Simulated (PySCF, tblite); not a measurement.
# C₅H₆ClF₂ radical: changes of charge

Aim: compute the changes of charge of C₅H₆ClF₂ radical (`F[C@@H](Cl)[CH][C@H]1C[C@@H]1F`).

Computed with tblite 0.8.0 and PySCF 2.14.0 and routines of our own; the level stands in each step. Atoms count from 0.

## 1. The system as given

14 atoms, charge 0, multiplicity 2; geometry from: start built from the parent or by distance geometry.

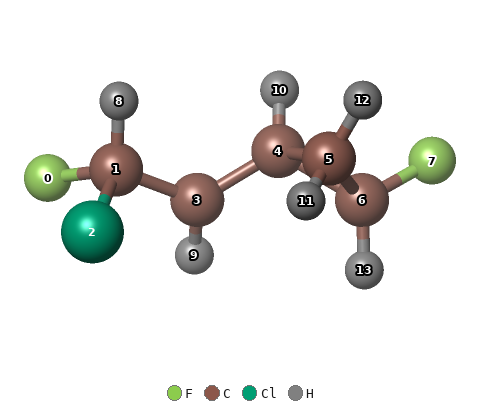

The starting geometry (fluorine green, carbon brown, chlorine teal, hydrogen grey).

## 2. Relaxing the molecule with GFN2-xTB

The job: settings as JSON, then the geometry in Å.

```
{"job": {"kind": "relax", "xc": "GFN2-xTB", "basis": "xTB"}, "charge": 0, "multiplicity": 2}
F      3.168700    -0.438700     0.143100
C      2.018900     0.225500    -0.280400
Cl     2.144300     0.486100    -2.002400
C      0.829400    -0.595000     0.026200
C     -0.375100    -0.024400     0.632100
C     -1.320300     0.741400    -0.288700
C     -1.710200    -0.586500     0.245400
F     -2.666700    -0.599400     1.249000
H      2.007900     1.179900     0.245500
H      0.908200    -1.688200    -0.052100
H     -0.273700     0.324000     1.637300
H     -1.107800     0.802800    -1.340900
H     -1.824600     1.613900     0.144400
H     -1.800200    -1.442400    -0.412700
```

On the command line:

```console
$ OMP_NUM_THREADS=1 python redox_run.py task.json out
```

The driver reads the jobs from task.json and runs them one after another.

What it wrote:

```text
step      E/eV     max force
  0    -753.07144    1.740
  1    -753.16696    1.087
  2    -753.20557    0.478
  3    -753.22496    0.298
  4    -753.23380    0.235
  5    -753.23901    0.204
  6    -753.24428    0.246
  7    -753.24869    0.228
  8    -753.25229    0.158
  9    -753.25483    0.136
 10    -753.25758    0.165
 11    -753.26051    0.150
 12    -753.26274    0.133
 13    -753.26484    0.122
 14    -753.26722    0.110
 15    -753.26927    0.091
 16    -753.27072    0.115
 17    -753.27197    0.115
 18    -753.27342    0.102
 19    -753.27518    0.100
 20    -753.27712    0.116
 21    -753.27905    0.129
 22    -753.28122    0.170
 23    -753.28402    0.167
 24    -753.28719    0.141
 25    -753.29039    0.128
 26    -753.29373    0.197
 27    -753.29762    0.252
 28    -753.30276    0.252
 29    -753.30891    0.175
 30    -753.31478    0.189
 31    -753.31831    0.244
 32    -753.32223    0.208
 33    -753.32592    0.170
 34    -753.33242    0.166
 35    -753.33765    0.196
 36    -753.34317    0.227
 37    -753.34834    0.187
 38    -753.35469    0.221
 39    -753.36576    0.237
 40    -753.37326    0.206
 41    -753.37936    0.286
 42    -753.38260    0.209
 43    -753.38625    0.124
 44    -753.38931    0.108
 45    -753.39341    0.125
 46    -753.39647    0.156
 47    -753.39948    0.141
 48    -753.40216    0.166
 49    -753.40661    0.179
 50    -753.41141    0.190
 51    -753.41630    0.169
 52    -753.42005    0.129
 53    -753.42316    0.121
 54    -753.42588    0.107
 55    -753.42790    0.180
 56    -753.42957    0.121
 57    -753.43135    0.087
 58    -753.43417    0.114
 59    -753.43616    0.130
 60    -753.43930    0.105
 61    -753.44140    0.105
 62    -753.44335    0.098
 63    -753.44534    0.102
 64    -753.44753    0.139
 65    -753.44986    0.132
 66    -753.45232    0.141
 67    -753.45523    0.137
 68    -753.45730    0.124
 69    -753.45883    0.120
 70    -753.46031    0.100
 71    -753.46168    0.075
 72    -753.46293    0.085
 73    -753.46404    0.082
 74    -753.46510    0.062
 75    -753.46612    0.069
 76    -753.46700    0.064
 77    -753.46769    0.082
 78    -753.46835    0.083
 79    -753.46905    0.079
 80    -753.46978    0.063
 81    -753.47030    0.058
 82    -753.47078    0.055
 83    -753.47128    0.048
 84    -753.47180    0.086
 85    -753.47224    0.068
 86    -753.47261    0.065
 87    -753.47300    0.064
 88    -753.47338    0.046
 89    -753.47368    0.064
 90    -753.47393    0.053
 91    -753.47419    0.038
 92    -753.47447    0.036
 93    -753.47466    0.023
 94    -753.47473    0.014
 95    -753.47475    0.012
 96    -753.47477    0.011
 97    -753.47479    0.007
```

The steps of the relaxation: (not every step is listed)

```tsv
step	energy from step 0 (eV)	largest force (eV/Å)
0	0.0000	1.7398
1	-0.0955	1.0871
2	-0.1341	0.4781
3	-0.1535	0.2977
4	-0.1624	0.2351
5	-0.1676	0.2045
6	-0.1728	0.2458
7	-0.1772	0.2276
8	-0.1808	0.1585
16	-0.1993	0.1154
24	-0.2157	0.1415
32	-0.2508	0.2082
40	-0.3018	0.2057
48	-0.3307	0.1662
56	-0.3581	0.1209
64	-0.3761	0.1394
72	-0.3915	0.0854
80	-0.3983	0.0631
88	-0.4019	0.0462
92	-0.4030	0.0361
93	-0.4032	0.0227
94	-0.4033	0.0142
95	-0.4033	0.0117
96	-0.4033	0.0112
97	-0.4033	0.0073
```

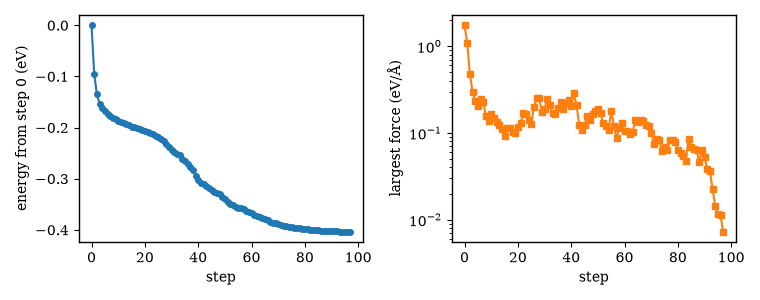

Energy and largest force along the relaxation.

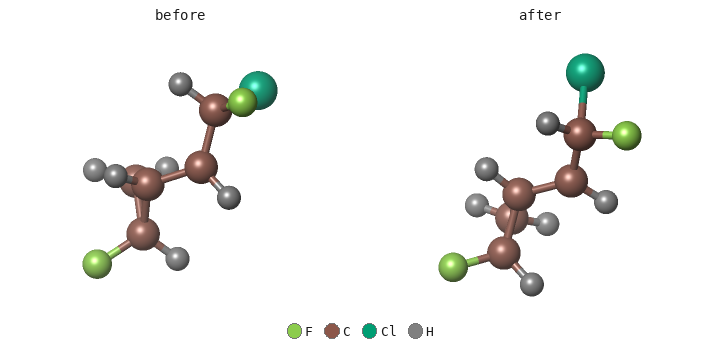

The geometry before (left) and after (right).

Distances of close pairs at the start and the end, largest changes first:

```tsv
bond	before (Å)	after (Å)	change (Å)
C1–Cl2	1.746	1.900	+0.154
F0–C1	1.394	1.349	-0.045
C1–C3	1.477	1.438	-0.039
C6–F7	1.386	1.356	-0.030
C4–C6	1.499	1.526	+0.027
C3–C4	1.464	1.438	-0.026
C3–H9	1.099	1.077	-0.021
C5–H12	1.097	1.078	-0.019
```

The final coordinates are the input of the step that follows.

## 3. Vibrational analysis with GFN2-xTB

The job: settings as JSON, then the geometry in Å.

```
{"job": {"kind": "ir", "xc": "GFN2-xTB", "basis": "xTB"}, "charge": 0, "multiplicity": 2}
F      3.087806    -0.877170    -0.192669
C      2.130213     0.036117     0.068593
Cl     2.561199     1.524881    -1.030246
C      0.802828    -0.418203    -0.249025
C     -0.367028     0.228946     0.280422
C     -1.629739     0.394972    -0.564653
C     -1.632750    -0.581679     0.546348
F     -2.324542    -0.278114     1.672617
H      2.278860     0.431748     1.076589
H      0.701380    -1.157890    -1.025924
H     -0.176799     1.017891     0.997213
H     -1.613504     0.015133    -1.573389
H     -2.180818     1.312200    -0.432009
H     -1.638461    -1.649778     0.371845
```

What it wrote:

```text
mode    cm-1     km/mol
  1      42.8      3.42
  2      51.5      2.31
  3     137.0      3.76
  4     205.1      4.84
  5     296.2      8.89
  6     300.8      4.39
  7     340.7      0.16
  8     395.6      0.51
  9     433.8      7.95
 10     451.0     83.71
 11     514.6      9.07
 12     653.7     59.75
 13     799.2      4.35
 14     871.1      3.39
 15     891.4     36.72
 16     951.7     80.95
 17    1005.9     42.65
 18    1036.1     45.58
 19    1045.5      1.95
 20    1064.4     29.17
 21    1094.7     80.87
 22    1131.7     41.96
 23    1160.1     26.28
 24    1188.4      7.98
 25    1198.7      4.96
 26    1216.2      0.42
 27    1274.1     19.43
 28    1335.7     59.73
 29    1411.9      0.91
 30    1435.4     53.30
 31    2935.4      4.92
 32    3051.0      7.84
 33    3066.1     10.75
 34    3103.1      2.77
 35    3116.1      3.57
 36    3127.9      7.97
ZPE 253.216  H(298)-E 278.456  G(298)-E 162.477 kJ/mol  S 389.00 J/(mol K)
```

The strongest bands and the atoms that carry them (share of the mass-weighted mode):

```tsv
cm⁻¹	km/mol	atoms
451	83.7	C1 55 %
654	59.8	H9 47 %, C3 35 %, C1 12 %
952	81.0	C6 43 %, C4 15 %, H10 13 %, H13 12 %
1006	42.6	C1 17 %, H13 13 %, C4 12 %, F0 12 %
1036	45.6	H13 30 %, H10 22 %, C1 12 %
1095	80.9	H8 50 %, C1 19 %, F0 10 %
1336	59.7	C6 30 %, H11 13 %, H12 11 %, H13 11 %
1435	53.3	C5 20 %, C4 17 %, H12 15 %, H11 15 %
```

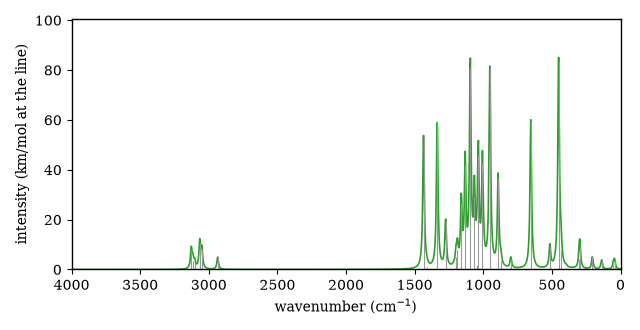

The infrared spectrum from these modes, unscaled. Lines are broadened to a width of 14 cm⁻¹ (Lorentzian).

## 4. Single point (C₅H₆ClF₂ radical): wB97X-D3(BJ)/ma-def2-SVP

Geometry: GFN2-xTB.

The job, as its differences from that of step 3:

```diff
@@ -1,2 +1,2 @@
-{"job": {"kind": "ir", "xc": "GFN2-xTB", "basis": "xTB"}, "charge": 0, "multiplicity": 2}
+{"job": {"kind": "sp", "xc": "wB97X", "basis": "ma-def2-SVP", "d3": "d3bj", "grid": 2}, "charge": 0, "multiplicity": 2}
 F      3.087806    -0.877170    -0.192669
```

What it wrote:

```text
coarse grid: 12952 points
cycle   1  E = -853.3921682693  dE =  1.449e+00  |g| = 5.390e-01  |ddm| = 3.961e+00
cycle   2  E = -853.4200541615  dE = -2.789e-02  |g| = 5.568e-01  |ddm| = 1.665e+00
cycle   3  E = -853.5325174618  dE = -1.125e-01  |g| = 5.088e-02  |ddm| = 7.886e-01
cycle   4  E = -853.5342225079  dE = -1.705e-03  |g| = 2.640e-02  |ddm| = 1.397e-01
cycle   5  E = -853.5348485659  dE = -6.261e-04  |g| = 8.632e-03  |ddm| = 7.712e-02
cycle   6  E = -853.5350037877  dE = -1.552e-04  |g| = 3.655e-03  |ddm| = 4.149e-02
cycle   7  E = -853.5350350373  dE = -3.125e-05  |g| = 1.579e-03  |ddm| = 2.082e-02
cycle   8  E = -853.5350386303  dE = -3.593e-06  |g| = 4.613e-04  |ddm| = 6.342e-03
final grid: 123232 points
cycle   9  E = -853.6344954848  dE = -2.851e-05  |g| = 2.926e-03  |ddm| = 3.681e-02
cycle  10  E = -853.6344970060  dE = -1.521e-06  |g| = 2.487e-03  |ddm| = 6.577e-03
cycle  11  E = -853.6344989259  dE = -1.920e-06  |g| = 3.732e-04  |ddm| = 2.588e-03
cycle  12  E = -853.6344990037  dE = -7.784e-08  |g| = 1.327e-04  |ddm| = 6.836e-04
cycle  13  E = -853.6344990279  dE = -2.421e-08  |g| = 4.972e-05  |ddm| = 5.621e-04
cycle  14  E = -853.6344990330  dE = -5.081e-09  |g| = 2.307e-05  |ddm| = 2.329e-04
converged SCF energy = -853.6344990330
```

Run time: 21 s. Hardware: 1 thread of Arm Neoverse V2, shared host; peak memory 0.67 GiB.

## 5. Single point (C5H6ClF2+): wB97X-D3(BJ)/ma-def2-SVP

Geometry: GFN2-xTB, that of another charge or spin state.

The job, as its differences from that of step 4:

```diff
@@ -1,2 +1,2 @@
-{"job": {"kind": "sp", "xc": "wB97X", "basis": "ma-def2-SVP", "d3": "d3bj", "grid": 2}, "charge": 0, "multiplicity": 2}
+{"job": {"kind": "sp", "xc": "wB97X", "basis": "ma-def2-SVP", "d3": "d3bj", "grid": 2}, "charge": 1, "multiplicity": 1}
 F      3.087806    -0.877170    -0.192669
```

What it wrote:

```text
coarse grid: 12952 points
cycle   1  E = -852.9893633547  dE =  1.851e+00  |g| = 9.457e-01  |ddm| = 5.350e+00
cycle   2  E = -852.9830660098  dE =  6.297e-03  |g| = 1.091e+00  |ddm| = 3.621e+00
cycle   3  E = -853.2229945161  dE = -2.399e-01  |g| = 9.897e-02  |ddm| = 1.694e+00
cycle   4  E = -853.2248474040  dE = -1.853e-03  |g| = 4.145e-02  |ddm| = 2.036e-01
cycle   5  E = -853.2253203896  dE = -4.730e-04  |g| = 1.138e-02  |ddm| = 8.993e-02
cycle   6  E = -853.2253690161  dE = -4.863e-05  |g| = 2.888e-03  |ddm| = 2.891e-02
cycle   7  E = -853.2253794987  dE = -1.048e-05  |g| = 1.339e-03  |ddm| = 1.460e-02
cycle   8  E = -853.2253815835  dE = -2.085e-06  |g| = 7.611e-04  |ddm| = 6.489e-03
final grid: 123232 points
cycle   9  E = -853.3245553405  dE = -2.776e-05  |g| = 4.174e-03  |ddm| = 5.483e-02
cycle  10  E = -853.3245563362  dE = -9.957e-07  |g| = 3.857e-03  |ddm| = 9.585e-03
cycle  11  E = -853.3245586767  dE = -2.341e-06  |g| = 4.889e-04  |ddm| = 4.528e-03
cycle  12  E = -853.3245587458  dE = -6.910e-08  |g| = 1.424e-04  |ddm| = 9.139e-04
cycle  13  E = -853.3245587628  dE = -1.699e-08  |g| = 5.124e-05  |ddm| = 7.456e-04
cycle  14  E = -853.3245587669  dE = -4.130e-09  |g| = 2.726e-05  |ddm| = 2.925e-04
converged SCF energy = -853.3245587669
```

Wall time 10 s (1 thread of Arm Neoverse V2, shared host); peak memory 0.67 GiB.

## 6. Optimising the geometry with GFN2-xTB

This step treats C5H6ClF2+, `F[C@@H](Cl)[CH+][C@H]1C[C@@H]1F`.

The job: settings as JSON, then the geometry in Å.

```
{"job": {"kind": "relax", "xc": "GFN2-xTB", "basis": "xTB"}, "charge": 1, "multiplicity": 1}
F      3.104000    -0.883300    -0.198000
C      2.119500     0.044800     0.045600
Cl     2.578600     1.517300    -1.027100
C      0.800300    -0.403600    -0.269600
C     -0.370300     0.225100     0.291800
C     -1.640700     0.393200    -0.573400
C     -1.632300    -0.575900     0.535300
F     -2.313100    -0.269100     1.677600
H      2.287900     0.424900     1.075400
H      0.692000    -1.160600    -1.020600
H     -0.183700     1.013900     0.990300
H     -1.622000     0.008400    -1.573500
H     -2.192000     1.314500    -0.415400
H     -1.631000    -1.651700     0.363000
```

What it wrote:

```text
step      E/eV     max force
  0    -740.67591    2.875
  1    -740.90679    1.108
  2    -740.96904    0.623
  3    -741.01214    0.448
  4    -741.03164    0.373
  5    -741.04903    0.385
  6    -741.06631    0.409
  7    -741.08394    0.341
  8    -741.10280    0.347
  9    -741.12239    0.387
 10    -741.14022    0.337
 11    -741.15458    0.297
 12    -741.16502    0.254
 13    -741.17242    0.188
 14    -741.17781    0.179
 15    -741.18125    0.126
 16    -741.18362    0.133
 17    -741.18559    0.123
 18    -741.18719    0.106
 19    -741.18863    0.117
 20    -741.19002    0.122
 21    -741.19133    0.123
 22    -741.19252    0.089
 23    -741.19364    0.083
 24    -741.19485    0.103
 25    -741.19630    0.152
 26    -741.19795    0.154
 27    -741.19955    0.110
 28    -741.20084    0.077
 29    -741.20186    0.087
 30    -741.20279    0.091
 31    -741.20367    0.077
 32    -741.20448    0.067
 33    -741.20522    0.084
 34    -741.20596    0.088
 35    -741.20676    0.073
 36    -741.20753    0.066
 37    -741.20820    0.065
 38    -741.20877    0.066
 39    -741.20929    0.059
 40    -741.20966    0.039
 41    -741.20990    0.035
 42    -741.21007    0.033
 43    -741.21022    0.032
 44    -741.21033    0.029
 45    -741.21041    0.025
 46    -741.21048    0.020
 47    -741.21055    0.023
 48    -741.21062    0.024
 49    -741.21068    0.026
 50    -741.21073    0.024
 51    -741.21079    0.020
 52    -741.21084    0.017
 53    -741.21089    0.019
 54    -741.21092    0.020
 55    -741.21096    0.019
 56    -741.21102    0.020
 57    -741.21109    0.019
 58    -741.21113    0.012
 59    -741.21114    0.010
 60    -741.21116    0.011
 61    -741.21117    0.011
 62    -741.21119    0.012
 63    -741.21121    0.010
 64    -741.21123    0.009
```

Relaxation path: (not every step is listed)

```tsv
step	energy from step 0 (eV)	largest force (eV/Å)
0	0.0000	2.8748
1	-0.2309	1.1077
2	-0.2931	0.6227
3	-0.3362	0.4479
4	-0.3557	0.3728
5	-0.3731	0.3848
6	-0.3904	0.4090
7	-0.4080	0.3415
8	-0.4269	0.3471
13	-0.4965	0.1882
18	-0.5113	0.1064
23	-0.5177	0.0835
28	-0.5249	0.0773
33	-0.5293	0.0842
38	-0.5329	0.0657
43	-0.5343	0.0323
48	-0.5347	0.0238
53	-0.5350	0.0188
58	-0.5352	0.0124
59	-0.5352	0.0103
60	-0.5352	0.0108
61	-0.5353	0.0112
62	-0.5353	0.0122
63	-0.5353	0.0099
64	-0.5353	0.0087
```

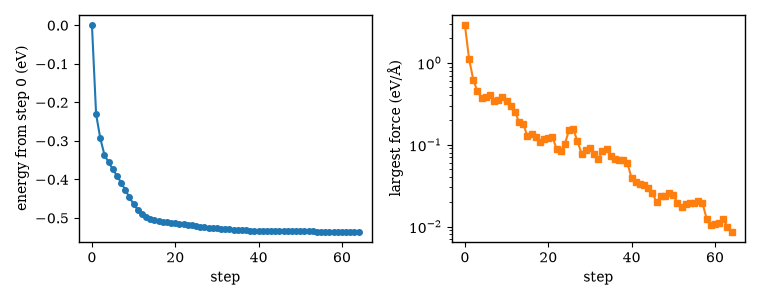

Energy and largest force along the relaxation.

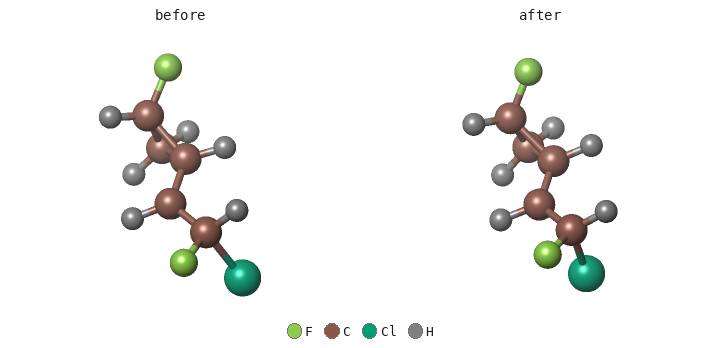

Before and after, at one scale.

Distances of close pairs at the start and the end, largest changes first:

```tsv
bond	before (Å)	after (Å)	change (Å)
C4–C6	1.514	1.597	+0.082
F0–C1	1.375	1.320	-0.055
C6–F7	1.365	1.323	-0.042
C3–C4	1.442	1.401	-0.042
C1–C3	1.429	1.470	+0.041
C1–Cl2	1.879	1.847	-0.032
C1–H8	1.111	1.093	-0.017
C3–H9	1.072	1.087	+0.015
```

The final coordinates are the input of the step that follows.

## 7. Harmonic vibrations with GFN2-xTB

The job: settings as JSON, then the geometry in Å.

```
{"job": {"kind": "ir", "xc": "GFN2-xTB", "basis": "xTB"}, "charge": 1, "multiplicity": 1}
F      3.046842    -0.989335     0.030965
C      2.178938    -0.006925     0.184194
Cl     2.230637     1.136539    -1.265272
C      0.808430    -0.263354    -0.280401
C     -0.339926     0.342336     0.245176
C     -1.652568     0.442383    -0.547527
C     -1.603856    -0.608962     0.461792
F     -2.170099    -0.424234     1.642648
H      2.359362     0.530635     1.119122
H      0.714184    -1.042701    -1.032597
H     -0.211926     1.069208     1.039397
H     -1.623219     0.151926    -1.586972
H     -2.243695     1.323006    -0.336149
H     -1.495816    -1.662413     0.227006
```

What it wrote:

```text
mode    cm-1     km/mol
  1      72.7     14.18
  2      81.0      5.88
  3     126.5     95.02
  4     169.5     39.34
  5     294.6     14.68
  6     304.8    118.58
  7     387.3     23.61
  8     398.4     23.62
  9     443.8     22.62
 10     479.6     37.48
 11     587.7     59.04
 12     720.5    202.22
 13     844.6     58.23
 14     866.3     81.35
 15     901.4      5.69
 16     924.2     47.78
 17    1003.5     24.55
 18    1012.7     22.58
 19    1034.0     10.64
 20    1070.3      4.11
 21    1094.2     54.60
 22    1149.5     96.28
 23    1167.6     48.23
 24    1184.1     24.92
 25    1208.6     13.09
 26    1230.8     33.04
 27    1268.6     65.29
 28    1334.4     48.69
 29    1418.0     23.99
 30    1461.2    313.92
 31    2942.2     13.61
 32    3009.2     15.03
 33    3031.7     11.14
 34    3058.7      5.34
 35    3085.0     21.80
 36    3115.1      5.62
ZPE 254.103  H(298)-E 278.776  G(298)-E 165.755 kJ/mol  S 379.07 J/(mol K)
```

The strongest bands and the atoms that carry them (share of the mass-weighted mode):

```tsv
cm⁻¹	km/mol	atoms
126	95.0	Cl2 40 %, F7 22 %
305	118.6	C3 40 %, F7 22 %
588	59.0	C1 71 %, Cl2 17 %
720	202.2	C6 42 %, C4 30 %, C5 19 %
866	81.3	C5 24 %, H11 22 %, C4 16 %, F7 11 %
1150	96.3	H9 25 %, C1 18 %, C6 13 %
1269	65.3	H10 25 %, H8 24 %, C1 23 %, C4 13 %
1461	313.9	C3 38 %, C4 31 %
```

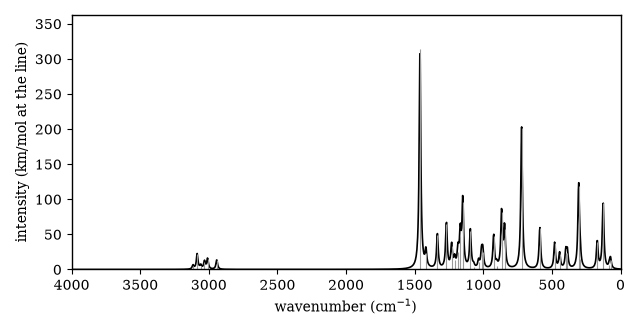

The infrared spectrum from these modes, unscaled. Lines are broadened to a width of 14 cm⁻¹ (Lorentzian).

## 8. Single point (C₅H₆ClF₂ radical): wB97X-D3(BJ)/ma-def2-SVP

Geometry: GFN2-xTB, that of another charge or spin state.

The job, as its differences from that of step 7:

```diff
@@ -1,2 +1,2 @@
-{"job": {"kind": "ir", "xc": "GFN2-xTB", "basis": "xTB"}, "charge": 1, "multiplicity": 1}
+{"job": {"kind": "sp", "xc": "wB97X", "basis": "ma-def2-SVP", "d3": "d3bj", "grid": 2}, "charge": 0, "multiplicity": 2}
 F      3.046842    -0.989335     0.030965
```

What it wrote:

```text
coarse grid: 12952 points
cycle   1  E = -853.3558382494  dE =  1.685e+00  |g| = 5.287e-01  |ddm| = 4.335e+00
cycle   2  E = -853.3877884668  dE = -3.195e-02  |g| = 5.238e-01  |ddm| = 1.617e+00
cycle   3  E = -853.4874690637  dE = -9.968e-02  |g| = 4.514e-02  |ddm| = 7.237e-01
cycle   4  E = -853.4888113205  dE = -1.342e-03  |g| = 2.580e-02  |ddm| = 1.701e-01
cycle   5  E = -853.4893240070  dE = -5.127e-04  |g| = 8.343e-03  |ddm| = 9.026e-02
cycle   6  E = -853.4894648348  dE = -1.408e-04  |g| = 3.459e-03  |ddm| = 6.143e-02
cycle   7  E = -853.4895063637  dE = -4.153e-05  |g| = 1.729e-03  |ddm| = 4.171e-02
cycle   8  E = -853.4895128612  dE = -6.498e-06  |g| = 7.102e-04  |ddm| = 1.390e-02
final grid: 123232 points
cycle   9  E = -853.5884765729  dE = -2.902e-05  |g| = 3.315e-03  |ddm| = 3.482e-02
cycle  10  E = -853.5884787824  dE = -2.210e-06  |g| = 2.965e-03  |ddm| = 8.348e-03
cycle  11  E = -853.5884816372  dE = -2.855e-06  |g| = 4.450e-04  |ddm| = 2.928e-03
cycle  12  E = -853.5884819616  dE = -3.244e-07  |g| = 2.409e-04  |ddm| = 2.056e-03
cycle  13  E = -853.5884821812  dE = -2.196e-07  |g| = 1.136e-04  |ddm| = 2.433e-03
cycle  14  E = -853.5884822533  dE = -7.210e-08  |g| = 5.421e-05  |ddm| = 1.881e-03
cycle  15  E = -853.5884822610  dE = -7.635e-09  |g| = 1.750e-05  |ddm| = 6.398e-04
converged SCF energy = -853.5884822610
```

Wall time 21 s (1 thread of Arm Neoverse V2, shared host); peak memory 0.68 GiB.

## 9. Single point (C5H6ClF2+, F[C@@H](Cl)[CH+][C@H]1C[C@@H]1F): wB97X-D3(BJ)/ma-def2-SVP

Geometry: GFN2-xTB.

The job, as its differences from that of step 8:

```diff
@@ -1,2 +1,2 @@
-{"job": {"kind": "sp", "xc": "wB97X", "basis": "ma-def2-SVP", "d3": "d3bj", "grid": 2}, "charge": 0, "multiplicity": 2}
+{"job": {"kind": "sp", "xc": "wB97X", "basis": "ma-def2-SVP", "d3": "d3bj", "grid": 2}, "charge": 1, "multiplicity": 1}
 F      3.046842    -0.989335     0.030965
```

What it wrote:

```text
coarse grid: 12952 points
cycle   1  E = -853.0432000508  dE =  1.998e+00  |g| = 8.961e-01  |ddm| = 5.473e+00
cycle   2  E = -853.0574045320  dE = -1.420e-02  |g| = 9.726e-01  |ddm| = 3.330e+00
cycle   3  E = -853.2427571984  dE = -1.854e-01  |g| = 8.925e-02  |ddm| = 1.477e+00
cycle   4  E = -853.2441910191  dE = -1.434e-03  |g| = 3.380e-02  |ddm| = 1.789e-01
cycle   5  E = -853.2444732908  dE = -2.823e-04  |g| = 1.064e-02  |ddm| = 9.415e-02
cycle   6  E = -853.2445042022  dE = -3.091e-05  |g| = 2.233e-03  |ddm| = 2.613e-02
cycle   7  E = -853.2445077270  dE = -3.525e-06  |g| = 8.515e-04  |ddm| = 1.015e-02
final grid: 123232 points
cycle   8  E = -853.3432251799  dE = -2.610e-05  |g| = 4.818e-03  |ddm| = 4.939e-02
cycle   9  E = -853.3432259145  dE = -7.346e-07  |g| = 4.630e-03  |ddm| = 9.586e-03
cycle  10  E = -853.3432290848  dE = -3.170e-06  |g| = 4.521e-04  |ddm| = 4.421e-03
cycle  11  E = -853.3432291352  dE = -5.041e-08  |g| = 1.235e-04  |ddm| = 8.844e-04
cycle  12  E = -853.3432291427  dE = -7.514e-09  |g| = 3.141e-05  |ddm| = 5.625e-04
converged SCF energy = -853.3432291427
```

It took 9.1 s on 1 thread of Arm Neoverse V2, shared host; peak memory 0.67 GiB.

(Part 1 of 4 ends here.)
